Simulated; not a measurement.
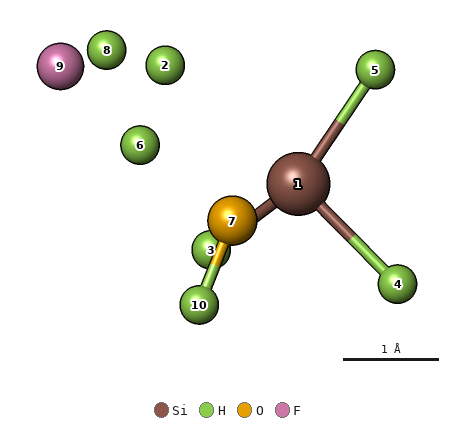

*The starting structure (ball-and-stick view, seen at a tilt; atoms are numbered from 1 in the order of the input).*

Bond lengths as drawn: H–O 0.95 Å and H–Si 1.46 to 1.49 Å.

Run report: SiH₇OF, geometry relaxation

The run: geometry relaxation of SiH₇OF. Method and program: RKS PBE-D4/def2-SVP.

The input holds or restrains some coordinates. It belongs to a series of runs on one base structure; here: pulled along the bonds that form and break, towards end B. Figures and captions count atoms from 1; the log counts them from 0 in places.

Input file:
```yaml
crystal:
  periodic: [false, false, false]
  atoms:
    - { symbol: Si, position_ang: [-1.0566, 0.3313, 0.404] }
    - { symbol: H, position_ang: [-0.1294, -1.2941, 0.5543] }
    - { symbol: H, position_ang: [-1.7812, -0.4227, -0.6231] }
    - { symbol: H, position_ang: [-1.639, 1.6855, 0.1772] }
    - { symbol: H, position_ang: [-0.7836, 0.3921, 1.8344] }
    - { symbol: H, position_ang: [1.4901, -0.0764, -0.4474] }
    - { symbol: O, position_ang: [0.7111, 0.9278, -0.4797] }
    - { symbol: H, position_ang: [0.7857, -1.4661, 0.2495] }
    - { symbol: F, position_ang: [1.8499, -1.2103, -0.2711] }
    - { symbol: H, position_ang: [0.5531, 1.1329, -1.3982] }
basis:
  gaussian: { orbitals: def2-SVP }
hamiltonian:
  xc: pbe
  dispersion: d4
relax:
  f_tol: 0.15
  max_steps: 25
  restrain:
    - { distance: [0, 6], at: 1.77, k: 30.0 }
    - { distance: [5, 8], at: 0.88, k: 30.0 }
    - { distance: [7, 1], at: 0.62, k: 30.0 }
    - { distance: [0, 1], at: 2.72, k: 30.0 }
    - { distance: [5, 6], at: 2.27, k: 30.0 }
    - { distance: [7, 8], at: 2.18, k: 30.0 }
output:
  orbitals: {}
```

Machine: 2 threads of Arm Neoverse V1, 24 GiB of memory available, shared host.

Run as:
```bash
dft run input.yaml --threads 2 --pin off --max-ram 3072MiB --backend cpu --events-out ev --progress --plain --runs-dir out
```

Log:
```
The last accepted step is kept in [file] (removed where the run ends without a failure and the disk answers)
Engine: dft, aarch64-unknown-linux-gnu
Functional definition: PBE
  parameter kappa = 0.804
  parameter beta = 0.06672455060314922
  exchange = pbe_x(kappa = kappa, mu = beta*pi^2/3)
  correlation = pbe_c(beta = beta)
893 factors; their error is unknown
mean field evaluation 1: about -12733.3422 eV, gradient 5.2e1 eV
mean field evaluation 2: about -12715.3304 eV, gradient 1.1e2 eV
mean field evaluation 4: about -12737.9514 eV, gradient 8.6e0 eV
mean field evaluation 8: about -12738.0144 eV, gradient 1.7e-1 eV
mean field evaluation 16: about -12738.0145 eV, gradient 9.7e-6 eV
mean field -12738.01448026 eV, -468.1133980132 hartree, gradient 9.7e-6 eV, S^2 0.000000; 0 other end points of the search recorded, 0 dependent functions left out
the calculation of the forces begins
reference -12738.01451182 eV, -468.1133991729 hartree; 19, 19 occupied and 62, 62 virtual orbitals, 893 factors
relax step   1: F+E_penalty+E_count = -12738.15559232 eV  Δ(F+E_penalty+E_count) = +0.000e0 eV  max|allowed force component| = 2.636e0 eV/Å  E_restraint = 44.46912563 eV  max|allowed force component, restraints' pulls added| = 3.655e1 eV/Å  Δτ_max = 0.0000 Å  (26 SCF iters, accepted)
  distance Si 0 - O 6 = 2.0643 Å
  distance H 5 - F 8 = 1.2026 Å
  distance H 7 - H 1 = 0.9797 Å
  distance Si 0 - H 1 = 1.8773 Å
  distance H 5 - O 6 = 1.2713 Å
  distance H 7 - F 8 = 1.2120 Å
these checks for a lower state are left out or cut short: starts, cluster_reference, orbital_swaps, neighbouring_geometries, increment
893 factors; their error is unknown
mean field -12738.53013643 eV, -468.1323480280 hartree, gradient 9.6e-6 eV, S^2 0.000000; 0 other end points of the search recorded, 0 dependent functions left out
[... from here on the field's lines of each further geometry are left out, up to the last ...]
relax step   2: F+E_penalty+E_count = -12738.65903644 eV  Δ(F+E_penalty+E_count) = -5.034e-1 eV  max|allowed force component| = 3.352e0 eV/Å  E_restraint = 18.64053093 eV  max|allowed force component, restraints' pulls added| = 2.190e1 eV/Å  Δτ_max = 0.1947 Å  (33 SCF iters, accepted)
relax step   3: F+E_penalty+E_count = -12738.43148352 eV  Δ(F+E_penalty+E_count) = +2.276e-1 eV  max|allowed force component| = 7.807e0 eV/Å  E_restraint = 4.55620896 eV  max|allowed force component, restraints' pulls added| = 1.149e1 eV/Å  Δτ_max = 0.1938 Å  (31 SCF iters, accepted)
relax step   4: F+E_penalty+E_count = -12739.22218414 eV  Δ(F+E_penalty+E_count) = -7.907e-1 eV  max|allowed force component| = 3.667e0 eV/Å  E_restraint = 0.52049502 eV  max|allowed force component, restraints' pulls added| = 4.041e0 eV/Å  Δτ_max = 0.1925 Å  (28 SCF iters, accepted)
relax step   5: F+E_penalty+E_count = -12739.70726239 eV  Δ(F+E_penalty+E_count) = -4.851e-1 eV  max|allowed force component| = 1.527e0 eV/Å  E_restraint = 0.25460563 eV  max|allowed force component, restraints' pulls added| = 1.997e0 eV/Å  Δτ_max = 0.1932 Å  (33 SCF iters, accepted)
relax step   6: F+E_penalty+E_count = -12739.77966467 eV  Δ(F+E_penalty+E_count) = -7.240e-2 eV  max|allowed force component| = 1.840e0 eV/Å  E_restraint = 0.18950975 eV  max|allowed force component, restraints' pulls added| = 8.344e-1 eV/Å  Δτ_max = 0.2000 Å  (26 SCF iters, accepted)
relax step   7: F+E_penalty+E_count = -12739.75835494 eV  Δ(F+E_penalty+E_count) = +2.131e-2 eV  max|allowed force component| = 2.222e0 eV/Å  E_restraint = 0.15689511 eV  max|allowed force component, restraints' pulls added| = 9.238e-1 eV/Å  Δτ_max = 0.1999 Å  (28 SCF iters, accepted)
relax step   8: F+E_penalty+E_count = -12739.77614446 eV  Δ(F+E_penalty+E_count) = -1.779e-2 eV  max|allowed force component| = 2.360e0 eV/Å  E_restraint = 0.15353537 eV  max|allowed force component, restraints' pulls added| = 2.623e-1 eV/Å  Δτ_max = 0.1785 Å  (34 SCF iters, accepted)
the calculation of the forces begins
reference -12739.66477988 eV, -468.1740454056 hartree; 19, 19 occupied and 62, 62 virtual orbitals, 893 factors
relax step   9: F+E_penalty+E_count = -12739.78070301 eV  Δ(F+E_penalty+E_count) = -4.559e-3 eV  max|allowed force component| = 2.438e0 eV/Å  E_restraint = 0.14979412 eV  max|allowed force component, restraints' pulls added| = 1.113e-1 eV/Å  Δτ_max = 0.1117 Å  (28 SCF iters, accepted)
```

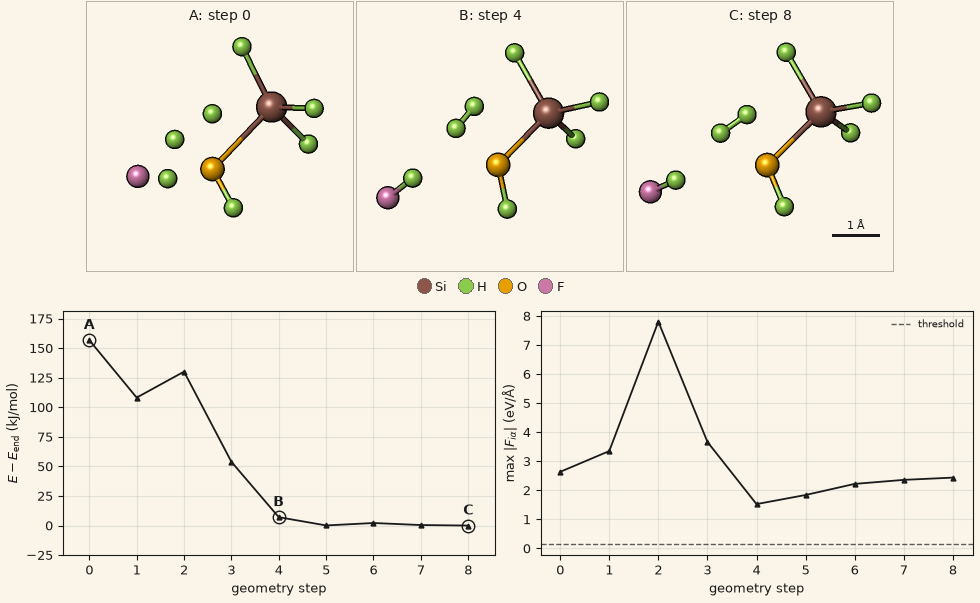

*Frames of the restrained relaxation (ball-and-stick view, seen at a tilt) above the curves, on which the letters mark them (the first geometry is step 0 here and step 1 in the log).*

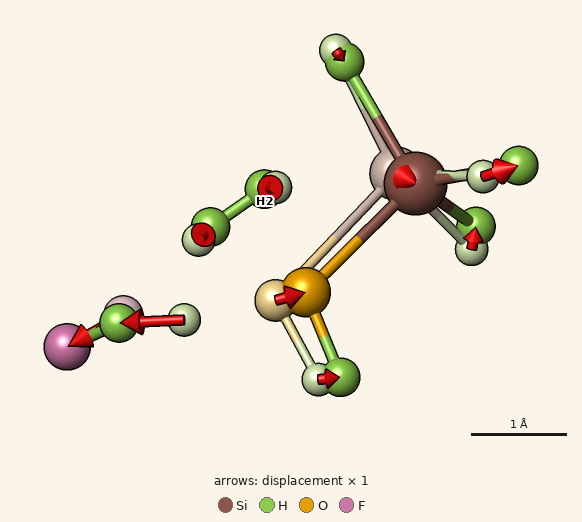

*Start (faint) and end (solid) with the displacements as red arrows, at true length (ball-and-stick view, seen at a tilt). The two geometries are laid on each other by the best rigid fit.*

The energy falls by 156.8 kJ/mol in 8 geometry steps. The largest force component goes from 2.6 to 2.4 eV/Å. The largest move after the best rigid fit is that of H6, 0.71 Å. By element the largest moves are H 0.71 Å, F 0.69 Å, Si 0.45 Å, O 0.34 Å. Among the contacts that change: Si1–O7 2.064 → 1.738 Å, H6–F9 1.203 → 0.917 Å, H2–H8 0.980 → 0.706 Å, Si1–H5 1.457 → 1.494 Å. New bonds form: H2–H8 (0.98 → 0.71 Å), H6–F9 (1.20 → 0.92 Å). Among the angles that change: H3–Si1–H5 143.3° → 111.4°, H4–Si1–O7 90.4° → 108.8°, H4–Si1–H5 100.6° → 109.6°. (Atoms are counted from 1 in the order of the input.)

```
  distance Si 0 - O 6 = 1.7380 Å
  distance H 5 - F 8 = 0.9168 Å
  distance H 7 - H 1 = 0.7060 Å
  distance Si 0 - H 1 = 2.7258 Å
  distance H 5 - O 6 = 2.2565 Å
  distance H 7 - F 8 = 2.1821 Å
893 factors; their error is unknown
mean field -12739.66474762 eV, -468.1740442201 hartree, gradient 1.8e-5 eV, S^2 0.000000; 1 other end points of the search recorded, 0 dependent functions left out
the calculation of the forces begins
reference -12739.66477988 eV, -468.1740454056 hartree; 19, 19 occupied and 62, 62 virtual orbitals, 893 factors
Total energy: -12739.78073527 eV, -468.1783066877 hartree
Atom 0 at    -1.124963     0.759094     0.274198 Å, force     0.797592     0.410934    -0.425324 eV/Å
Atom 1 at    -0.117285    -1.758252     0.552645 Å, force    -2.430430    -0.118748     0.864593 eV/Å
Atom 2 at    -1.884225    -0.353460    -0.387035 Å, force    -0.021856    -0.036730    -0.024389 eV/Å
Atom 3 at    -1.962096     2.008233     0.207749 Å, force    -0.038001     0.004667     0.003145 eV/Å
Atom 4 at    -0.816734     0.437201     1.700581 Å, force     0.014548    -0.007177    -0.003118 eV/Å
Atom 5 at     2.095720    -0.415105    -0.311594 Å, force    -0.849547     1.315507     0.138215 eV/Å
Atom 6 at     0.406268     1.070495    -0.486777 Å, force    -0.517200    -0.458768     0.507938 eV/Å
Atom 7 at     0.551961    -1.770989     0.328261 Å, force     2.438255    -0.074314    -0.822485 eV/Å
Atom 8 at     2.519649    -1.218352    -0.436312 Å, force     0.638141    -1.061652    -0.181726 eV/Å
Atom 9 at     0.331806     1.241135    -1.441815 Å, force    -0.031502     0.026282    -0.056850 eV/Å
Dipole moment:    -0.378223     0.352650    -0.183786 e Å
```

Trajectory as extended XYZ (Å, eV, eV/Å), 9 frames, from step=1 to step=9:
```
10
Properties=species:S:1:pos:R:3:forces:R:3 step=1 energy=-12738.15559
Si   -1.0566    0.3313    0.4040    2.6364   1.0198  -1.5990
H    -0.1294   -1.2941    0.5543    0.2663  -0.3246   0.0365
H    -1.7812   -0.4227   -0.6231   -0.6903  -0.6952  -0.0389
H    -1.6390    1.6855    0.1772   -0.1780   0.5598  -0.1140
H    -0.7836    0.3921    1.8344   -0.2774  -0.3390   0.8805
H     1.4901   -0.0764   -0.4474   -0.8033   0.0512   0.1689
O     0.7111    0.9278   -0.4797   -0.4066  -1.7912   2.0151
H     0.7857   -1.4661    0.2495   -0.9722   0.4381   0.2140
F     1.8499   -1.2103   -0.2711    0.7294   0.7693  -0.4604
H     0.5531    1.1329   -1.3982   -0.3044   0.3119  -1.1026
10
Properties=species:S:1:pos:R:3:forces:R:3 step=2 energy=-12738.65904
Si   -1.0768    0.4723    0.3647    3.3522  -0.1625  -1.6114
H    -0.0270   -1.4592    0.5668   -3.0264  -0.2550   1.2951
H    -1.7847   -0.4220   -0.6184   -0.0490  -0.3506   0.5557
H    -1.6537    1.7220    0.1708   -1.4755   2.2179  -0.1458
H    -0.7889    0.3920    1.8334   -0.1632  -0.4898  -0.1509
H     1.5847   -0.2046   -0.4363    0.3016  -1.2846   0.3660
O     0.5829    1.0193   -0.4519   -0.9041  -1.5924   1.6284
H     0.6465   -1.4924    0.3145    1.8238  -0.2487  -0.6511
F     1.9764   -1.1708   -0.3346    0.5975   2.0310  -0.8363
H     0.5407    1.1435   -1.4092   -0.4568   0.1347  -0.4497
10
Properties=species:S:1:pos:R:3:forces:R:3 step=3 energy=-12738.43148
Si   -1.0859    0.5935    0.3236    3.2967  -2.1391  -0.8586
H    -0.0341   -1.5821    0.6097   -7.8067  -0.6604   3.2591
H    -1.7784   -0.4243   -0.6041    0.1913   0.1114   0.7715
H    -1.6911    1.7710    0.1692   -2.6220   3.5419  -0.1295
H    -0.7898    0.3825    1.8193   -0.2398  -0.2725  -0.7711
H     1.7186   -0.3432   -0.4415   -2.2793   4.2609   0.0701
O     0.4495    1.1279   -0.4248   -0.0924  -1.2282   0.1298
H     0.5402   -1.5551    0.3781    7.4130   0.1882  -2.9590
F     2.1406   -1.1126   -0.4195    2.6486  -3.7981  -0.2167
H     0.5305    1.1422   -1.4101   -0.5094  -0.0041   0.7044
10
Properties=species:S:1:pos:R:3:forces:R:3 step=4 energy=-12739.22218
Si   -1.0892    0.6734    0.2912    1.8261  -1.3734  -0.3677
H    -0.0939   -1.7417    0.6848   -3.6643  -0.9475   1.7288
H    -1.7700   -0.4133   -0.5718    0.2549   0.3101   0.6092
H    -1.7843    1.8622    0.1754   -1.9685   2.0898   0.0926
H    -0.8010    0.3769    1.7800   -0.2096  -0.0651  -0.8153
H     1.8143   -0.3903   -0.4471   -1.6274   2.6232   0.2969
O     0.3858    1.2256   -0.4288    0.4977  -1.0832   0.0449
H     0.5089   -1.6052    0.4086    3.6671   0.6213  -1.6382
F     2.3166   -1.1307   -0.4954    1.5955  -2.2228  -0.2750
H     0.5129    1.1431   -1.3970   -0.3714   0.0476   0.3239
10
Properties=species:S:1:pos:R:3:forces:R:3 step=5 energy=-12739.70726
Si   -1.0775    0.7254    0.2590    0.6981   0.2182  -0.4886
H    -0.1138   -1.8031    0.7219   -1.4081  -0.7283   0.8450
H    -1.7480   -0.4016   -0.4974    0.0795   0.1546   0.0847
H    -1.9553    1.9152    0.2372   -0.3944   0.3147   0.0316
H    -0.8111    0.3407    1.6913    0.0466   0.0972  -0.2174
H     1.9313   -0.4453   -0.3035    0.1444  -0.0171  -0.1841
O     0.4178    1.2258   -0.4690   -0.1990  -0.8226   0.6061
H     0.4683   -1.5303    0.3954    1.5266   0.3687  -0.8195
F     2.4047   -1.2127   -0.5957   -0.2737   0.4274   0.1370
H     0.4836    1.1861   -1.4395   -0.2199  -0.0128   0.0053
10
Properties=species:S:1:pos:R:3:forces:R:3 step=6 energy=-12739.77967
Si   -1.1603    0.7688    0.2769    1.0508   0.0161  -0.2455
H    -0.0789   -1.7236    0.5978   -1.8300  -0.5937   1.0278
H    -1.9004   -0.3382   -0.4234   -0.0435   0.0645  -0.0139
H    -1.9663    2.0243    0.2301   -0.1282   0.1631  -0.0518
H    -0.8801    0.4024    1.7027   -0.0791   0.0481  -0.0216
H     2.1236   -0.4289   -0.2511   -0.4226   0.6570   0.1444
O     0.4093    1.0360   -0.4237   -0.5855  -0.3311   0.3409
H     0.5357   -1.5690    0.2686    1.8400   0.2986  -0.9784
F     2.5200   -1.2024   -0.5802    0.2210  -0.3535  -0.1835
H     0.3975    1.0305   -1.3979   -0.0230   0.0310  -0.0184
10
Properties=species:S:1:pos:R:3:forces:R:3 step=7 energy=-12739.75835
Si   -1.1189    0.7446    0.2694    0.8217   0.3258  -0.5573
H    -0.1169   -1.7683    0.6175   -2.1994  -0.3522   1.0557
H    -1.9055   -0.3338   -0.4237   -0.0169  -0.0050   0.0378
H    -1.9242    2.0158    0.2261   -0.0308   0.0136   0.0107
H    -0.8274    0.3874    1.6920    0.0209   0.0150  -0.0179
H     2.1684   -0.3793   -0.1836   -0.6210   1.0798   0.2665
O     0.4189    1.0154   -0.4999   -0.7294  -0.1214  -0.3168
H     0.5259   -1.7100    0.3254    2.2220   0.1360  -1.0267
F     2.4542   -1.1730   -0.5504    0.4237  -0.8797  -0.3757
H     0.3256    1.2013   -1.4729    0.1092  -0.2119   0.9238
10
Properties=species:S:1:pos:R:3:forces:R:3 step=8 energy=-12739.77614
Si   -1.1152    0.7632    0.2778    0.7068   0.3011  -0.2865
H    -0.1350   -1.7648    0.5591   -2.3136  -0.1677   0.9809
H    -1.8003   -0.4162   -0.3485   -0.0511   0.0135  -0.0267
H    -2.0193    1.9612    0.1336    0.0517   0.0130  -0.0336
H    -0.8317    0.5264    1.7244   -0.0112  -0.0396   0.0364
H     2.0986   -0.4360   -0.3379   -0.8315   1.3901   0.2110
O     0.4343    1.0846   -0.4346   -0.5728  -0.4069   0.5348
H     0.5207   -1.7618    0.2950    2.3604  -0.0384  -0.9134
F     2.4916   -1.2488   -0.4903    0.6264  -1.1360  -0.2405
H     0.3565    1.2920   -1.3787    0.0348   0.0711  -0.2623
10
Properties=species:S:1:pos:R:3:forces:R:3 step=9 energy=-12739.78070
Si   -1.1250    0.7591    0.2742    0.7976   0.4109  -0.4253
H    -0.1173   -1.7583    0.5526   -2.4304  -0.1187   0.8646
H    -1.8842   -0.3535   -0.3870   -0.0219  -0.0367  -0.0244
H    -1.9621    2.0082    0.2077   -0.0380   0.0047   0.0031
H    -0.8167    0.4372    1.7006    0.0145  -0.0072  -0.0031
H     2.0957   -0.4151   -0.3116   -0.8495   1.3155   0.1382
O     0.4063    1.0705   -0.4868   -0.5172  -0.4588   0.5079
H     0.5520   -1.7710    0.3283    2.4383  -0.0743  -0.8225
F     2.5196   -1.2184   -0.4363    0.6381  -1.0617  -0.1817
H     0.3318    1.2411   -1.4418   -0.0315   0.0263  -0.0568
```

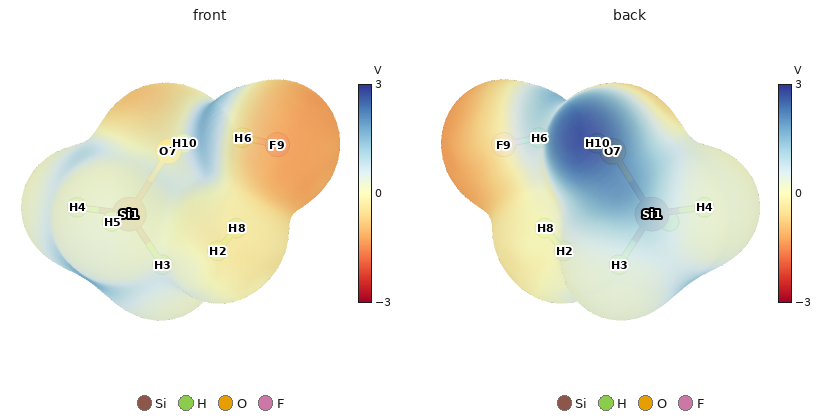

*The electrostatic potential painted on the density surface at 0.002 e/bohr³, seen at a tilt and from behind; the colour scale runs from red (negative) to blue (positive).*

A positive charge is drawn to the negative regions and a negative charge to the positive ones.

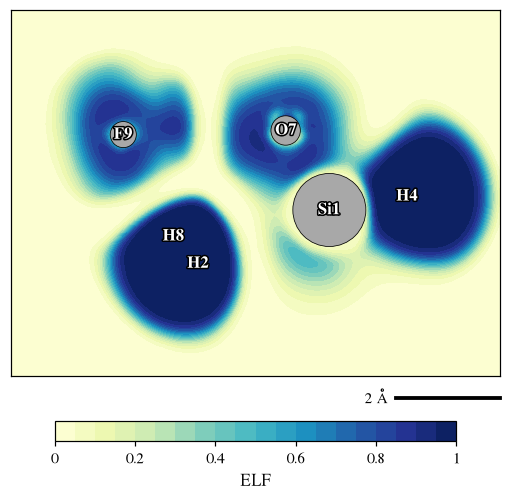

*ELF on the plane of atoms H4, Si1 and O7. Grey discs, where drawn, cover atomic cores.*

Atoms in the plane: Si, H, O and F. Si1···H2 (2.73 Å): the ELF is only about 0.05 between them (a non-bonded, intermolecular contact). Si–O (1.74 Å): the ELF peaks at about 0.90 between the atoms, which marks a shared but strongly polarised pair. Si–H (1.51 Å): the ELF climbs to about 1 towards the hydrogen, as it does in any bond to H.

Summary:

| quantity | value |
| --- | --- |
| outcome | converged under the restraints of the input |
| total energy | −12739.7807 eV |
| mean-field energy | −12739.6648 eV |
| largest force (length of the vector) at the end, held atoms and coordinates included | 2.582 eV/Å |
| wall time | 12 s (CPU time 23 s) |
| peak memory | 0.14 GiB |
